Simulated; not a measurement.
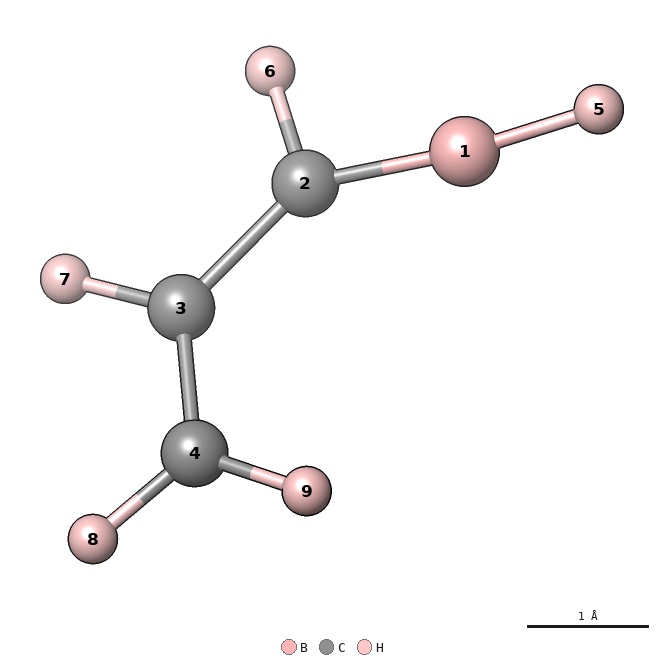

Orthographic view. Atoms fade into the background with distance from the viewer. Computed geometry: PBE-D4/def2-SVP optimisation. No frequency run is at hand to confirm it as a minimum.

Give the geometry as a Z-matrix, atoms in numerical order, with these reference atoms: 2 to 1; 3 to 2, 1; 4 to 3, 2, 1; 5 to 1, 4, 3; 6 to 2, 1, 3; 7 to 3, 4, 2; 8 to 4, 3, 7; 9 to 4, 8, 3.

```
B  
C    1   1.398
C    2   1.456   1   141.3
C    3   1.355   2   126.7   1     0.0
H    1   1.195   4   144.4   3   180.0
H    2   1.121   1   103.1   3   180.0
H    3   1.104   4   117.7   2   180.0
H    4   1.100   3   120.8   7     0.1
H    4   1.102   8   117.3   3  -179.8
```

Cost: the calculation behind this (9 atoms in its input) took 9 s on 2 threads of Intel Xeon Platinum 8259CL. The host was shared, and the program was a development build.
